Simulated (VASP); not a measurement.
# Geometry relaxation of NiMoIrPdW (part 1 of 6)

- system: NiMoIrPdW (Cm, 5 atoms in the cell)
- method: Kohn-Sham DFT of a periodic cell, PBE, VASP PAW PBE potentials, recommended, spin-polarised (VASP 6.6.1)

The structure was built on a prototype by a generator; it need not be a known phase. The run did not end well. It belongs to a series of runs on one base structure; here: xc = PBE.

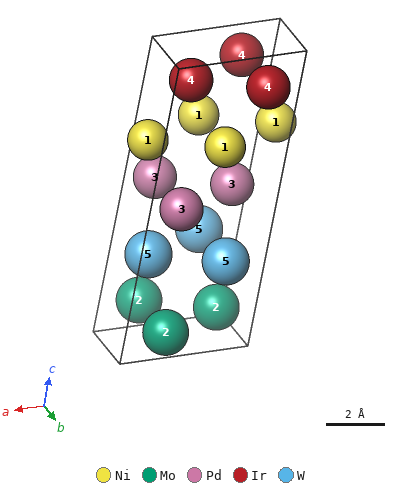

The structure as given in the input (spheres-only view of the cell 2 times as large as that of the calculation, set on its symmetry axes, seen at an oblique angle; atoms are numbered from 1 in the order of the input).

### INCAR
```
ALGO     = Normal         # electronic algorithm
EDIFF    = 1E-6           # SCF threshold, eV
EDIFFG   = -0.005         # ionic threshold
ENCUT    = 600            # plane-wave cutoff, eV
GGA      = PE             # functional
IBRION   = 2              # ionic algorithm
ISIF     = 3              # what is computed and relaxed
ISMEAR   = -1             # smearing method
ISPIN    = 2              # spin polarisation
KPAR     = 4            
LASPH    = True           # aspherical terms in the spheres
LCHARG   = False          # write CHGCAR
LMAXMIX  = 4              # l up to which the mixer works
LORBIT   = 11             # projections on sites
LREAL    = False          # projectors in reciprocal space
LWAVE    = False          # write WAVECAR
MAGMOM   = 1 1 0 0.6 0    # initial moments
NELM     = 150            # most SCF steps
NSW      = 60             # ionic steps
PREC     = Accurate       # precision mode
SIGMA    = 0.05           # smearing width, eV
```

### KPOINTS
```
k-points
0
Gamma
  11 11 3
```

### POSCAR
```
NiMoIrPdW
1.0
    2.3446000000     -1.4313800000      0.0090600000
    2.3446000000      1.4313800000      0.0090600000
   -2.2060000000      0.0000000000     10.9237400000
Ni Mo Pd Ir W
1 1 1 1 1
Direct
    0.4983800000      0.4983800000      0.2952500000
    0.3177300000      0.3177300000      0.9120700000
    0.2473300000      0.2473300000      0.4906100000
    0.7498200000      0.7498200000      0.1080200000
    0.6867300000      0.6867300000      0.6940600000
```

Command:
```bash
cat potpaw_PBE.64/Ni/POTCAR potpaw_PBE.64/Mo_sv/POTCAR potpaw_PBE.64/Pd/POTCAR potpaw_PBE.64/Ir/POTCAR potpaw_PBE.64/W_sv/POTCAR > POTCAR
mpirun -np 4 vasp_std > vasp.out
```

### OSZICAR
```
N       E                     dE             d eps       ncg     rms          rms(c)
DAV:   1     0.723983686367E+03    0.72398E+03   -0.32530E+04 14344   0.206E+03
DAV:   2     0.782492007474E+01   -0.71616E+03   -0.69933E+03 14472   0.578E+02
DAV:   3    -0.444643857038E+02   -0.52289E+02   -0.48763E+02 16455   0.158E+02
DAV:   4    -0.477467867263E+02   -0.32824E+01   -0.31189E+01 19905   0.332E+01
DAV:   5    -0.478484915513E+02   -0.10170E+00   -0.99717E-01 18600   0.546E+00    0.372E+01
DAV:   6    -0.861384891900E+02   -0.38290E+02   -0.45019E+02 19795   0.246E+02    0.678E+01
DAV:   7    -0.554363064409E+02    0.30702E+02   -0.74359E+01 18792   0.539E+01    0.291E+01
DAV:   8    -0.449001479027E+02    0.10536E+02   -0.51559E+01 18805   0.874E+01    0.192E+01
DAV:   9    -0.435385771300E+02    0.13616E+01   -0.14845E+01 22192   0.321E+01    0.665E+00
DAV:  10    -0.436100214102E+02   -0.71444E-01   -0.45075E+00 20985   0.161E+01    0.693E+00
DAV:  11    -0.433006835424E+02    0.30934E+00   -0.21540E+00 21368   0.115E+01    0.382E+00
DAV:  12    -0.432560466817E+02    0.44637E-01   -0.70979E-01 21816   0.672E+00    0.207E+00
DAV:  13    -0.432684057581E+02   -0.12359E-01   -0.36910E-01 21017   0.508E+00    0.198E+00
DAV:  14    -0.432534256748E+02    0.14980E-01   -0.79914E-02 20636   0.267E+00    0.723E-01
DAV:  15    -0.432575828714E+02   -0.41572E-02   -0.40940E-02 20284   0.172E+00    0.638E-01
DAV:  16    -0.432560506554E+02    0.15322E-02   -0.10423E-02 19843   0.888E-01    0.224E-01
DAV:  17    -0.432570999959E+02   -0.10493E-02   -0.29729E-03 19622   0.448E-01    0.352E-01
DAV:  18    -0.432568586435E+02    0.24135E-03   -0.97574E-04 17816   0.221E-01    0.232E-01
DAV:  19    -0.432568042491E+02    0.54394E-04   -0.15399E-04 19922   0.875E-02    0.188E-01
DAV:  20    -0.432566627716E+02    0.14148E-03   -0.14175E-03 19957   0.267E-01    0.289E-02
DAV:  21    -0.432566729140E+02   -0.10142E-04   -0.62195E-05 17413   0.529E-02    0.272E-02
DAV:  22    -0.432566758773E+02   -0.29633E-05   -0.36905E-05 17119   0.485E-02    0.129E-02
DAV:  23    -0.432566758563E+02    0.21011E-07   -0.29179E-06  9712   0.114E-02
   1 F= -.43256676E+02 E0= -.43238541E+02  d E =-.432567E+02  mag=    -0.0003
       N       E                     dE             d eps       ncg     rms          rms(c)
DAV:   1    -0.432805403765E+02   -0.23864E-01   -0.91914E-01 14304   0.827E+00    0.153E+00
DAV:   2    -0.433140590039E+02   -0.33519E-01   -0.50296E-01 18856   0.663E+00    0.341E+00
DAV:   3    -0.432738829433E+02    0.40176E-01   -0.85010E-01 20584   0.713E+00    0.163E+00
DAV:   4    -0.432645199872E+02    0.93630E-02   -0.94081E-02 21713   0.237E+00    0.889E-01
DAV:   5    -0.432567053126E+02    0.78147E-02   -0.27400E-02 21809   0.145E+00    0.358E-01
DAV:   6    -0.432563693497E+02    0.33596E-03   -0.28242E-03 18961   0.289E-01    0.276E-01
DAV:   7    -0.432560099037E+02    0.35945E-03   -0.18351E-03 21643   0.313E-01    0.102E-01
DAV:   8    -0.432560423317E+02   -0.32428E-04   -0.10233E-03 20579   0.253E-01    0.903E-02
DAV:   9    -0.432559642821E+02    0.78050E-04   -0.58122E-04 20293   0.223E-01    0.338E-02
DAV:  10    -0.432559608407E+02    0.34414E-05   -0.21780E-05 17256   0.393E-02    0.145E-02
DAV:  11    -0.432559600884E+02    0.75230E-06   -0.71228E-06  9239   0.234E-02
   2 F= -.43255960E+02 E0= -.43237691E+02  d E =0.715768E-03  mag=    -0.0000
       N       E                     dE             d eps       ncg     rms          rms(c)
DAV:   1    -0.432663655981E+02   -0.10405E-01   -0.34505E-01 14298   0.505E+00    0.950E-01
DAV:   2    -0.432767811388E+02   -0.10416E-01   -0.17816E-01 18498   0.408E+00    0.173E+00
DAV:   3    -0.432650694826E+02    0.11712E-01   -0.26334E-01 20330   0.492E+00    0.117E+00
DAV:   4    -0.432593074536E+02    0.57620E-02   -0.52648E-02 21832   0.174E+00    0.398E-01
DAV:   5    -0.432572545695E+02    0.20529E-02   -0.92894E-03 21860   0.793E-01    0.109E-01
DAV:   6    -0.432572751102E+02   -0.20541E-04   -0.11015E-03 19360   0.210E-01    0.119E-01
DAV:   7    -0.432572358414E+02    0.39269E-04   -0.33128E-04 18738   0.106E-01    0.948E-02
DAV:   8    -0.432572240598E+02    0.11782E-04   -0.36277E-04 19998   0.169E-01    0.428E-02
DAV:   9    -0.432572095645E+02    0.14495E-04   -0.85589E-05 18313   0.725E-02    0.791E-03
DAV:  10    -0.432572097474E+02   -0.18286E-06   -0.39392E-06 13425   0.128E-02
   3 F= -.43257210E+02 E0= -.43239022E+02  d E =-.533891E-03  mag=    -0.0000
       N       E                     dE             d eps       ncg     rms          rms(c)
DAV:   1    -0.432648289656E+02   -0.76194E-02   -0.29089E-01 14280   0.456E+00    0.954E-01
DAV:   2    -0.434173869847E+02   -0.15256E+00   -0.12564E+00 19914   0.101E+01    0.452E+00
DAV:   3    -0.432576228641E+02    0.15976E+00   -0.72741E-01 19538   0.100E+01    0.256E-01
DAV:   4    -0.432586667205E+02   -0.10439E-02   -0.20795E-02 18108   0.100E+00    0.286E-01
DAV:   5    -0.432576583267E+02    0.10084E-02   -0.67538E-03 20458   0.679E-01    0.174E-01
DAV:   6    -0.432575411768E+02    0.11715E-03   -0.81802E-04 19858   0.173E-01    0.125E-01
DAV:   7    -0.432575143525E+02    0.26824E-04   -0.21416E-04 19734   0.108E-01    0.674E-02
DAV:   8    -0.432575290383E+02   -0.14686E-04   -0.19979E-04 21118   0.114E-01    0.490E-02
DAV:   9    -0.432575058940E+02    0.23144E-04   -0.25291E-04 20290   0.153E-01    0.337E-02
DAV:  10    -0.432574999962E+02    0.58978E-05   -0.40197E-05 17312   0.599E-02    0.520E-03
DAV:  11    -0.432574999286E+02    0.67605E-07   -0.12737E-06  7826   0.113E-02
   4 F= -.43257500E+02 E0= -.43239417E+02  d E =-.290181E-03  mag=    -0.0000
       N       E                     dE             d eps       ncg     rms          rms(c)
DAV:   1    -0.432582100100E+02   -0.71001E-03   -0.25570E-02 14280   0.136E+00    0.279E-01
DAV:   2    -0.432737581914E+02   -0.15548E-01   -0.12051E-01 20106   0.295E+00    0.175E+00
DAV:   3    -0.432576741341E+02    0.16084E-01   -0.11283E-01 19784   0.268E+00    0.131E-01
DAV:   4    -0.432576852102E+02   -0.11076E-04   -0.23242E-03 19940   0.400E-01    0.878E-02
DAV:   5    -0.432575809481E+02    0.10426E-03   -0.73217E-04 20326   0.215E-01    0.431E-02
DAV:   6    -0.432575696849E+02    0.11263E-04   -0.90337E-05 19244   0.531E-02    0.362E-02
DAV:   7    -0.432575657696E+02    0.39153E-05   -0.18913E-05 16859   0.375E-02    0.166E-02
DAV:   8    -0.432575658917E+02   -0.12212E-06   -0.17080E-05 18594   0.330E-02    0.141E-02
DAV:   9    -0.432575629148E+02    0.29769E-05   -0.13560E-05 17102   0.319E-02    0.301E-03
DAV:  10    -0.432575629192E+02   -0.44247E-08   -0.71023E-07  7737   0.835E-03
   5 F= -.43257563E+02 E0= -.43239452E+02  d E =-.353172E-03  mag=    -0.0000
       N       E                     dE             d eps       ncg     rms          rms(c)
DAV:   1    -0.432580590833E+02   -0.49617E-03   -0.36307E-02 14280   0.146E+00    0.165E-01
DAV:   2    -0.432601931565E+02   -0.21341E-02   -0.19500E-02 20374   0.125E+00    0.633E-01
DAV:   3    -0.432578210689E+02    0.23721E-02   -0.17634E-02 19682   0.119E+00    0.106E-01
DAV:   4    -0.432577858812E+02    0.35188E-04   -0.12143E-03 20396   0.320E-01    0.755E-02
DAV:   5    -0.432577173265E+02    0.68555E-04   -0.45011E-04 20132   0.188E-01    0.287E-02
DAV:   6    -0.432577144813E+02    0.28453E-05   -0.43149E-05 17608   0.376E-02    0.190E-02
DAV:   7    -0.432577136516E+02    0.82960E-06   -0.12895E-05 16204   0.289E-02    0.949E-03
DAV:   8    -0.432577147352E+02   -0.10835E-05   -0.10339E-05 15288   0.285E-02    0.933E-03
DAV:   9    -0.432577135075E+02    0.12277E-05   -0.48092E-06 10422   0.206E-02    0.158E-03
DAV:  10    -0.432577135625E+02   -0.55035E-07   -0.67844E-07  7740   0.527E-03
   6 F= -.43257714E+02 E0= -.43239655E+02  d E =-.150643E-03  mag=    -0.0000
       N       E                     dE             d eps       ncg     rms          rms(c)
DAV:   1    -0.432601477372E+02   -0.24342E-02   -0.23869E-01 14280   0.374E+00    0.422E-01
DAV:   2    -0.432737651049E+02   -0.13617E-01   -0.12615E-01 20310   0.320E+00    0.156E+00
DAV:   3    -0.432585559013E+02    0.15209E-01   -0.10748E-01 19720   0.309E+00    0.262E-01
DAV:   4    -0.432583078460E+02    0.24806E-03   -0.74522E-03 20362   0.785E-01    0.186E-01
DAV:   5    -0.432578992583E+02    0.40859E-03   -0.28002E-03 19872   0.466E-01    0.737E-02
DAV:   6    -0.432578811931E+02    0.18065E-04   -0.27017E-04 19166   0.956E-02    0.479E-02
DAV:   7    -0.432578746563E+02    0.65368E-05   -0.81939E-05 20192   0.704E-02    0.242E-02
DAV:   8    -0.432578800747E+02   -0.54184E-05   -0.65923E-05 21606   0.715E-02    0.248E-02
DAV:   9    -0.432578722621E+02    0.78126E-05   -0.35229E-05 19904   0.507E-02    0.373E-03
DAV:  10    -0.432578723151E+02   -0.52947E-07   -0.13030E-06  8384   0.794E-03
   7 F= -.43257872E+02 E0= -.43239989E+02  d E =-.309396E-03  mag=    -0.0000
       N       E                     dE             d eps       ncg     rms          rms(c)
DAV:   1    -0.432579806086E+02   -0.10835E-03   -0.50784E-03 14280   0.576E-01    0.648E-02
DAV:   2    -0.432579748124E+02    0.57962E-05   -0.58017E-04 17494   0.229E-01    0.819E-02
DAV:   3    -0.432580057891E+02   -0.30977E-04   -0.12057E-03 19914   0.311E-01    0.113E-01
DAV:   4    -0.432579425712E+02    0.63218E-04   -0.40654E-04 21476   0.162E-01    0.345E-02
DAV:   5    -0.432579265042E+02    0.16067E-04   -0.67023E-05 22098   0.679E-02    0.763E-03
DAV:   6    -0.432579265407E+02   -0.36443E-07   -0.85668E-06 15708   0.164E-02
   8 F= -.43257927E+02 E0= -.43240068E+02  d E =-.542256E-04  mag=    -0.0000
       N       E                     dE             d eps       ncg     rms          rms(c)
DAV:   1    -0.432585430924E+02   -0.61659E-03   -0.45713E-02 14280   0.173E+00    0.194E-01
DAV:   2    -0.432585247812E+02    0.18311E-04   -0.55446E-03 17742   0.710E-01    0.263E-01
DAV:   3    -0.432586920802E+02   -0.16730E-03   -0.10828E-02 20116   0.927E-01    0.318E-01
DAV:   4    -0.432581988028E+02    0.49328E-03   -0.31501E-03 21992   0.443E-01    0.108E-01
DAV:   5    -0.432580505737E+02    0.14823E-03   -0.60480E-04 22124   0.207E-01    0.244E-02
DAV:   6    -0.432580515422E+02   -0.96852E-06   -0.70732E-05 18520   0.475E-02    0.211E-02
DAV:   7    -0.432580459640E+02    0.55782E-05   -0.29374E-05 17084   0.316E-02    0.122E-02
DAV:   8    -0.432580455276E+02    0.43647E-06   -0.74697E-06 14154   0.223E-02
   9 F= -.43258046E+02 E0= -.43240255E+02  d E =-.173212E-03  mag=    -0.0000
       N       E                     dE             d eps       ncg     rms          rms(c)
DAV:   1    -0.432600722895E+02   -0.20263E-02   -0.18286E-01 14280   0.346E+00    0.388E-01
DAV:   2    -0.432600199395E+02    0.52350E-04   -0.22216E-02 17764   0.142E+00    0.529E-01
DAV:   3    -0.432606599525E+02   -0.64001E-03   -0.43670E-02 20170   0.184E+00    0.629E-01
DAV:   4    -0.432587225683E+02    0.19374E-02   -0.12667E-02 21976   0.905E-01    0.217E-01
DAV:   5    -0.432581209267E+02    0.60164E-03   -0.24472E-03 22152   0.415E-01    0.514E-02
DAV:   6    -0.432581271190E+02   -0.61923E-05   -0.31991E-04 18668   0.100E-01    0.429E-02
DAV:   7    -0.432581030154E+02    0.24104E-04   -0.13102E-04 18998   0.657E-02    0.240E-02
DAV:   8    -0.432581016343E+02    0.13811E-05   -0.31585E-05 17968   0.448E-02    0.147E-02
DAV:   9    -0.432581000813E+02    0.15529E-05   -0.11942E-05 15678   0.316E-02    0.600E-03
DAV:  10    -0.432580998381E+02    0.24321E-06   -0.11611E-06  7776   0.112E-02
  10 F= -.43258100E+02 E0= -.43240470E+02  d E =-.227523E-03  mag=    -0.0000
       N       E                     dE             d eps       ncg     rms          rms(c)
DAV:   1    -0.432582265784E+02   -0.12650E-03   -0.11003E-02 14280   0.848E-01    0.955E-02
DAV:   2    -0.432582174297E+02    0.91487E-05   -0.12953E-03 17556   0.343E-01    0.124E-01
DAV:   3    -0.432582723550E+02   -0.54925E-04   -0.26074E-03 20176   0.460E-01    0.164E-01
DAV:   4    -0.432581438552E+02    0.12850E-03   -0.86765E-04 21982   0.232E-01    0.507E-02
DAV:   5    -0.432581097189E+02    0.34136E-04   -0.14723E-04 22152   0.100E-01    0.108E-02
DAV:   6    -0.432581108413E+02   -0.11224E-05   -0.18808E-05 16556   0.245E-02    0.107E-02
DAV:   7    -0.432581096062E+02    0.12351E-05   -0.78454E-06 13596   0.172E-02    0.673E-03
DAV:   8    -0.432581096802E+02   -0.74021E-07   -0.18184E-06  8200   0.124E-02
  11 F= -.43258110E+02 E0= -.43240437E+02  d E =-.237365E-03  mag=     0.0000
       N       E                     dE             d eps       ncg     rms          rms(c)
DAV:   1    -0.432582233933E+02   -0.11379E-03   -0.10012E-02 14280   0.831E-01    0.727E-02
DAV:   2    -0.432591126950E+02   -0.88930E-03   -0.73651E-03 20178   0.758E-01    0.394E-01
DAV:   3    -0.432582031634E+02    0.90953E-03   -0.61786E-03 19668   0.696E-01    0.419E-02
DAV:   4    -0.432581994007E+02    0.37627E-05   -0.23040E-04 20176   0.132E-01    0.318E-02
DAV:   5    -0.432581869863E+02    0.12414E-04   -0.85656E-05 20698   0.756E-02    0.120E-02
DAV:   6    -0.432581853332E+02    0.16532E-05   -0.14791E-05 16972   0.216E-02    0.770E-03
DAV:   7    -0.432581852339E+02    0.99291E-07   -0.20736E-06  8722   0.133E-02
  12 F= -.43258185E+02 E0= -.43240558E+02  d E =-.755537E-04  mag=    -0.0000
       N       E                     dE             d eps       ncg     rms          rms(c)
DAV:   1    -0.432586981233E+02   -0.51279E-03   -0.90045E-02 14280   0.249E+00    0.219E-01
DAV:   2    -0.432665446473E+02   -0.78465E-02   -0.65603E-02 20162   0.228E+00    0.115E+00
DAV:   3    -0.432585066255E+02    0.80380E-02   -0.52391E-02 19588   0.211E+00    0.120E-01
DAV:   4    -0.432584755154E+02    0.31110E-04   -0.20029E-03 20116   0.383E-01    0.943E-02
DAV:   5    -0.432583671639E+02    0.10835E-03   -0.77321E-04 20886   0.227E-01    0.366E-02
DAV:   6    -0.432583522137E+02    0.14950E-04   -0.13403E-04 19490   0.651E-02    0.236E-02
DAV:   7    -0.432583507064E+02    0.15073E-05   -0.20143E-05 17310   0.384E-02    0.131E-02
DAV:   8    -0.432583520353E+02   -0.13289E-05   -0.14712E-05 17368   0.355E-02    0.114E-02
DAV:   9    -0.432583504052E+02    0.16301E-05   -0.92324E-06 15320   0.275E-02    0.241E-03
DAV:  10    -0.432583503770E+02    0.28161E-07   -0.44814E-07  7542   0.598E-03
  13 F= -.43258350E+02 E0= -.43240849E+02  d E =-.240697E-03  mag=    -0.0000
       N       E                     dE             d eps       ncg     rms          rms(c)
DAV:   1    -0.432597222291E+02   -0.13718E-02   -0.36053E-01 14280   0.498E+00    0.436E-01
DAV:   2    -0.432894657393E+02   -0.29744E-01   -0.25088E-01 20066   0.452E+00    0.216E+00
DAV:   3    -0.432589411125E+02    0.30525E-01   -0.18658E-01 19656   0.426E+00    0.231E-01
DAV:   4    -0.432588536664E+02    0.87446E-04   -0.79219E-03 20092   0.762E-01    0.194E-01
DAV:   5    -0.432584127044E+02    0.44096E-03   -0.32470E-03 20884   0.467E-01    0.731E-02
DAV:   6    -0.432583583861E+02    0.54318E-04   -0.50841E-04 19420   0.125E-01    0.490E-02
DAV:   7    -0.432583511632E+02    0.72229E-05   -0.91516E-05 19168   0.838E-02    0.273E-02
DAV:   8    -0.432583567751E+02   -0.56119E-05   -0.69558E-05 21388   0.766E-02    0.246E-02
DAV:   9    -0.432583490411E+02    0.77339E-05   -0.40656E-05 19902   0.550E-02    0.436E-03
DAV:  10    -0.432583489413E+02    0.99818E-07   -0.12406E-06  8308   0.884E-03
  14 F= -.43258349E+02 E0= -.43241095E+02  d E =-.239261E-03  mag=    -0.0000
       N       E                     dE             d eps       ncg     rms          rms(c)
DAV:   1    -0.432587814394E+02   -0.43240E-03   -0.97141E-02 14280   0.259E+00    0.225E-01
DAV:   2    -0.432674214834E+02   -0.86400E-02   -0.71581E-02 20220   0.233E+00    0.128E+00
DAV:   3    -0.432586087021E+02    0.88128E-02   -0.65109E-02 19646   0.210E+00    0.142E-01
DAV:   4    -0.432585452992E+02    0.63403E-04   -0.24063E-03 20158   0.432E-01    0.990E-02
DAV:   5    -0.432584238044E+02    0.12149E-03   -0.82378E-04 20504   0.233E-01    0.368E-02
DAV:   6    -0.432584070828E+02    0.16722E-04   -0.14809E-04 19430   0.674E-02    0.232E-02
DAV:   7    -0.432584051397E+02    0.19431E-05   -0.22984E-05 17442   0.411E-02    0.139E-02
DAV:   8    -0.432584059830E+02   -0.84328E-06   -0.19737E-05 18820   0.393E-02    0.117E-02
DAV:   9    -0.432584038702E+02    0.21128E-05   -0.94861E-06 15646   0.269E-02    0.234E-03
DAV:  10    -0.432584038967E+02   -0.26510E-07   -0.50473E-07  7578   0.622E-03
```

Timing: the PBE cell relaxation behind this (5 atoms in its input) lasted 1.7 h of wall time on 4 MPI ranks of AMD EPYC 7R13 (Zen 3). The host was shared with other jobs.
